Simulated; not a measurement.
# CsN: what a guessed cell relaxes into

Aim: relax a trial structure of CsN and see where it ends.

Method: DFT PBE, scalar-relativistic, plane waves, PAW.

1 further run of the same task is left out (it didn't finish).

**1. The starting structure**

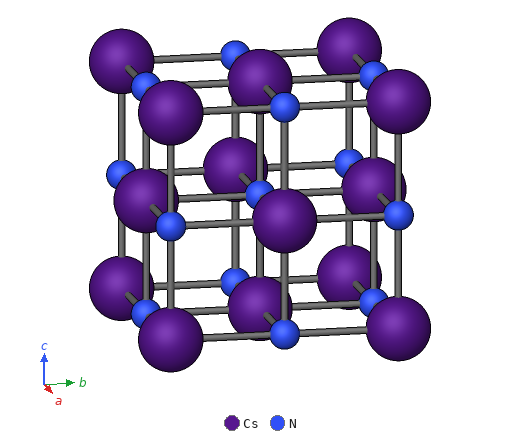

Start, viewed slightly off an axis; caesium purple, nitrogen blue. Atoms on the faces are drawn again on the opposite ones. The cell drawn here is the conventional one.

As a file:

```
CELL_PARAMETERS angstrom
0.00000 3.03843 3.03843
3.03843 0.00000 3.03843
3.03843 3.03843 0.00000
ATOMIC_POSITIONS crystal
Cs 0.00000 0.00000 0.00000
N 0.50000 0.50000 0.50000
```

A structure generator made this guess: species swapped into a database cell of LaN (Fm-3m, No. 225), with Cs on the La sites. The dimensions are guesses.

**2. Probe: one point on a coarse mesh**

File input.yaml:

```yaml
crystal:
  lattice:
    - [0.0, 3.03843476, 3.03843476]
    - [3.03843476, 0.0, 3.03843476]
    - [3.03843476, 3.03843476, 0.0]
  atoms:
    - { symbol: Cs, position: [0.0, 0.0, 0.0] }
    - { symbol: "N", position: [0.5, 0.5, 0.5] }
basis:
  ecutwfc: 420
kpoints:
  mp_grid: { grid: [6, 6, 6] }
hamiltonian:
  xc: pbe
scf:
  occupations: { method: gaussian, width: 0.1 }
  lower_state_search: "off"
output:
  forces: true
  stress: true
  eigenvalues: true
```

Launch:

```console
$ dft run input.yaml --threads 1 --pin off --max-ram 2048MiB --backend cpu --events-out ev --progress --plain --runs-dir out
```

The log of the run, cut to the lines that bear on the results:

```text
Warning: RAYON_NUM_THREADS=1 ignored (pool sized by the plan → 1); use --threads N
[...]
Pseudopotentials: kind: paw
Pseudopotential: Cs, paw, valence charge 9, recommended cutoff 420 eV (normal), Cs.paw
Pseudopotential: N, paw, valence charge 5, recommended cutoff 420 eV (normal), N.paw
Functional definition: PBE
[...]
Crystal: 2 atoms, lattice volume = 56.102 Å³
Basis set: ecut = 420 eV, 1067 PW (Γ), exchange–correlation on 60×60×60 points (8 copies of the dense FFT grid, shifted against one another)
Bands: 11, of which v1, the nominal top of the filled ones, is band 7 counted from 1 (6 counted from 0)
Symmetry: 48 space group operations
Space group: Fm-3m (ITA 225), of the structure as read, at distance tolerance 3.8e-5 Å
[...]
SCF converged after 6 iterations
Free energy (F): -6051.166146 eV
[...]
E sigma→0 (E₀):  -6051.150282 eV
Entropy (-TS):   -0.031729 eV (-15.864 meV/atom)
Fermi energy:    4.746656 eV
[...]
--- Forces (eV/Å), atoms counted from 1 ---
  atom   1  Cs    -0.00000000     0.00000000     0.00000000
  atom   2  N      0.00000000    -0.00000000     0.00000000
[...]
--- Stress (GPa, compression-positive) ---
       -1.243795      -0.000000       0.000000
       -0.000000      -1.243795       0.000000
       -0.000000       0.000000      -1.243795
  P = ⅓ Tr σ = -1.2438 GPa (-12.438 kbar)
--- Band table (eV; the first three rows and the last of 16) ---
  k-point 0: bands = ["-15.7302", "-6.6677", "-2.0435", "-2.0435", "-2.0435", "4.8487", "4.8487", "4.8487", "9.2215", "10.8115", "10.8115"]
[...]
```

Run time: 0.96 s. Hardware: 1 thread of Arm Neoverse V1, shared host; peak memory 0.29 GiB.

The probe gives pressure -1.2 GPa, largest force 0.00 eV/Å, gap on this mesh none (metal). The coarse relaxation is skipped.

**3. Spin check on a coarse mesh**

input.yaml, as its differences from that of step 2:

```diff
@@ -7,3 +7,3 @@
     - { symbol: Cs, position: [0.0, 0.0, 0.0] }
-    - { symbol: "N", position: [0.5, 0.5, 0.5] }
+    - { symbol: "N", position: [0.5, 0.5, 0.5], spin: 1.0 }
 basis:
@@ -21 +21,4 @@
   eigenvalues: true
+  populations: true
+magnetization:
+  spin_polarized: true
```

Launch:

```console
$ dft run input.yaml --threads 1 --pin off --max-ram 2048MiB --backend cpu --events-out ev --progress --plain --runs-dir out
```

The log of the run, cut to the lines that bear on the results:

```text
[...]
SCF converged after 11 iterations
Magnetization: 2.0000 μB (8.0000 up, 6.0000 down)
Absolute magnetization: 2.0190 μB (∫|ρ↑−ρ↓|, with the PAW one-centre terms)
Spin contamination: 0.0205 ħ² per cell (⟨S²⟩ above its minimum at these occupations)
Per-site moments (μB) at R_I (Å): [(0.09616024296165462, 1.2533543384999999), (1.8074776337736642, 1.2533543384999999)]
Free energy (F): -6051.878536 eV
[...]
       -0.000000       0.000000       2.442802
  P = ⅓ Tr σ = 2.4428 GPa (24.428 kbar)
--- Band table (eV; the first three rows and the last of 32) ---
  k-point 0 ↑: bands = ["-15.6688", "-7.6902", "-2.0085", "-2.0085", "-2.0085", "3.9028", "3.9028", "3.9028", "9.0687", "10.7861", "10.7861", "10.7861"]
[...]
--- Löwdin populations: 2 sites ---
  site symbol       q [e]    m [muB]
     0     Cs      8.1343     0.0376
     1      N      5.7461     1.9757
  spilling = 0.008541 (of n_electrons = 14.000000)
```

Wall time 2.5 s (1 thread of Arm Neoverse V1, shared host); peak memory 0.29 GiB.

Site by site:

```
atom  moment in the atom's sphere (μB)  Löwdin electrons
 Cs1                              0.10              8.13
  N2                              1.81              5.75
```

The same cell is solved with trial moments on N. The largest site moment that stays is 1.81 μB and the cell's total 2.00 μB. The workflow keeps spin only above 0.25 μB on a site, so spin is kept from here on.

[end of part 1 of 3]
